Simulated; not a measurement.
## Electronic structure of ClH3Si···NH2 (doublet) in real space

The calculation's input:

```
crystal:
  periodic: [false, false, false]
  atoms:
    - { symbol: Si, position_ang: [0.0, 0.0, 0.0] }
    - { symbol: Cl, position_ang: [0.0, 0.0, 2.38] }
    - { symbol: H, position_ang: [1.3768, 0.0, -0.4862] }
    - { symbol: H, position_ang: [-0.6877, 1.1914, -0.4862] }
    - { symbol: H, position_ang: [-0.6877, -1.1914, -0.4862] }
    - { symbol: "N", position_ang: [0.0, 0.0, 4.41] }
    - { symbol: H, position_ang: [-0.496, -0.7725, 4.94] }
    - { symbol: H, position_ang: [0.496, 0.7725, 4.94] }
magnetization:
  spin_polarized: true
  initial_magnetization: 1
basis:
  gaussian: { orbitals: cc-pVDZ }
hamiltonian:
  xc: b3lyp
  dispersion: d4
relax:
  f_tol: 0.15
  max_steps: 25
  restrain:
    - { distance: [1, 5], at: 2.93, k: 30.0 }
    - { distance: [0, 1], at: 2.13, k: 30.0 }
output:
  orbitals: {}
```

Command:

```sh
dft run input.yaml --threads 2 --pin off --max-ram 3072MiB --backend cpu --events-out ev --progress --plain --runs-dir out
```

The fields are those of the run's last geometry, not of the input's.

Computed with UKS B3LYP-D4/cc-pVDZ.

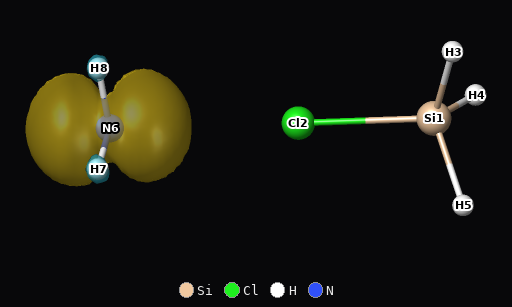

Figure 1. Isosurfaces of the spin density (α minus β) at +0.04 (yellow) and −0.04 e/Å³ (cyan), seen at a tilt.

### Which atoms carry the spin?

The unpaired spin (1 electron) lies mostly on N6 (about 0.9), in electrons by Hirshfeld's partition.

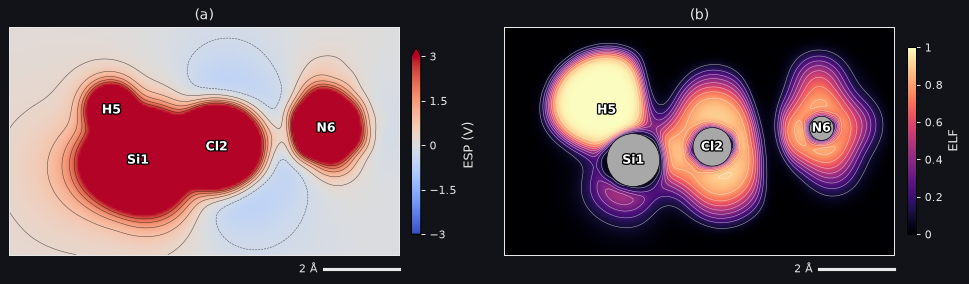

Figure 2. (a) molecular electrostatic potential; (b) ELF on the plane of atoms Cl2, Si1 and H5. Grey discs cover the atomic cores in the ELF map.

### What does the map show?

- The plane passes through Si, Cl, H and N nuclei.
- N6···Cl2 (2.93 Å): the ELF dips to about 0.05 between them.
- Si–Cl (2.12 Å): the ELF peaks at about 0.85 between the atoms; a shared but strongly polarised pair.
- Si–H (1.49 Å): the ELF climbs to about 1 towards the hydrogen, as it does in any bond to H.
- The ELF also peaks beside Cl2, away from the bonds: non-bonding electrons, paired or unpaired.
- Outside the dense part of the complex the potential is most negative (−0.6 V) near Cl2.

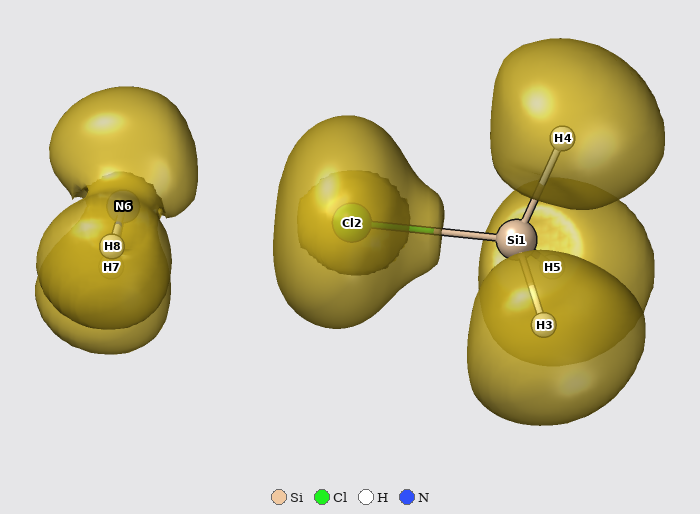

Figure 3. Isosurface of the ELF at 0.75 (yellow), seen from one side. Core shells and regions of very low density are left out.

### Describe the localisation domains.

The surface consists of three regions around hydrogen nuclei, one region on Cl in which the atom's valence shell and bonds are merged and one joined region spread over several atoms (H, N), in which their bonds and any lone pairs are merged.

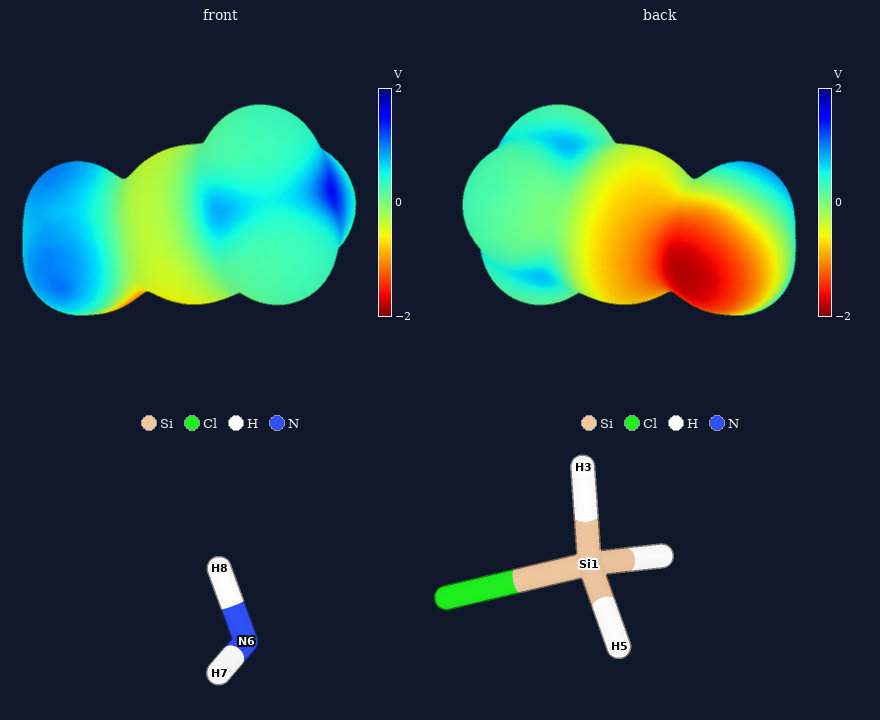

Figure 4. The electrostatic potential painted on the density surface at 0.001 e/bohr³, seen from the front and from behind; red is negative and blue positive. The bare structure is drawn below in the same view.

### Describe the electrostatic potential map.

The most negative region (about −1.8 V) lies over N6, the most positive (about +1.3 V) over Si1. N6 is a likely acceptor of a hydrogen bond.

Cost: the B3LYP-D4/cc-pVDZ relaxation behind this (8 atoms in its input) took 31 s on 2 threads of Arm Neoverse V1, with a peak memory of 0.2 GiB. The host was shared with other jobs. The program was a development build.
